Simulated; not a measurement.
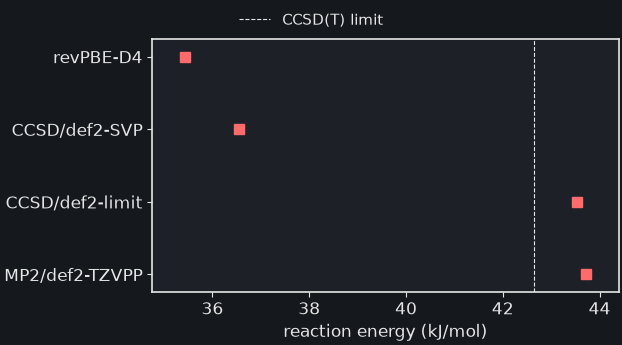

Electronic reaction energy of SnHOF ([OH][Sn][F]) [singlet] + InHOBr₂ ([OH][In]([Br])[Br]) → SnHOBr ([OH][Sn][Br]) [singlet] + InHOBrF ([OH][In]([F])[Br]) (SMILES in brackets) at several levels (functionals in def2-TZVPP unless a basis is named), isolated molecules at PBE0-D4 triple-zeta geometries, minima by their frequencies, no zero-point or thermal terms. The line is frozen-core CCSD(T) at the basis limit (MP2 extrapolated from triple and quadruple zeta, plus CCSD(T) less MP2 in a smaller set). The distance of CCSD/def2-SVP and MP2/def2-TZVPP to the limit includes basis error. Core potentials past Kr.

**Which level comes closest to the line (CCSD(T) limit), and which misses most?**

Closest CCSD/def2-limit (43.5 kJ/mol), against 42.7 kJ/mol; farthest revPBE-D4 (35.4 kJ/mol).

**Give the values.**

| level | kJ/mol | less CCSD(T) limit |
| --- | --- | --- |
| revPBE-D4 | 35.4 | −7.2 |
| CCSD/def2-SVP | 36.5 | −6.1 |
| CCSD/def2-limit | 43.5 | 0.9 |
| MP2/def2-TZVPP | 43.7 | 1.1 |
| CCSD(T) limit | 42.7 | 0.0 |

Caveats: no scalar relativity up to krypton; outer-core shells are correlated without core-valence functions, which makes the correlated values less sure; spin-orbit coupling is left out, and with In and Sn it can shift these values.
